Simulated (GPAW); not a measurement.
# Electron bands of ZnCl₂

A single layer of ZnCl₂ with a hexagonal cell, 3.0 Å from its lowest to its highest nuclei; a = 3.358 Å in the plane. These bands were computed with LDA in GPAW (a plane-wave cutoff of 600 eV). Dots are the computed points. Zero is the top of the valence band.

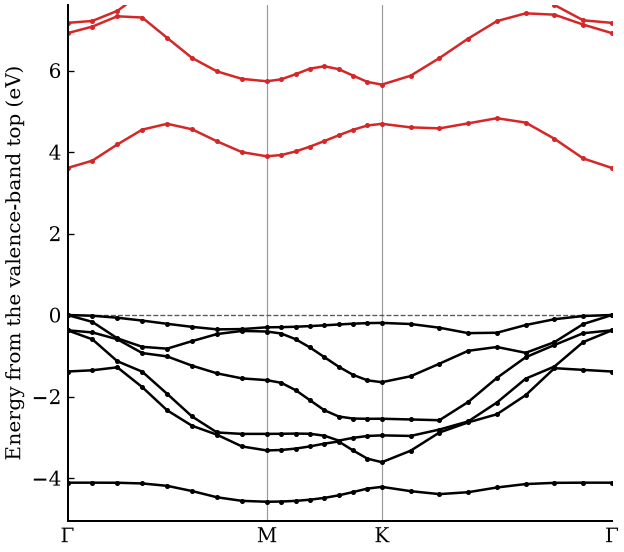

**Where on the path is the highest filled state?** At Γ.

**Where does the lowest empty state lie?** At Γ.

**Is the gap on this path direct, and how large is it?** Direct, 3.61 eV.

LDA as a rule gives too small a gap, so the measured one is probably larger.

Measured cost of this study's runs, whether or not they are used above (GPAW, LDA, ZnCl2, 3 atoms, cutoff 600 eV), all on 4 MPI ranks of Arm Neoverse V1, shared host:

| run | k-mesh | wall time |
| --- | --- | --- |
| SCF | 12×12×1 | 9.2 s |
| bands | – | 15 s |

Each time is that of one step. Some steps read the files of earlier runs, which need not all be listed here.
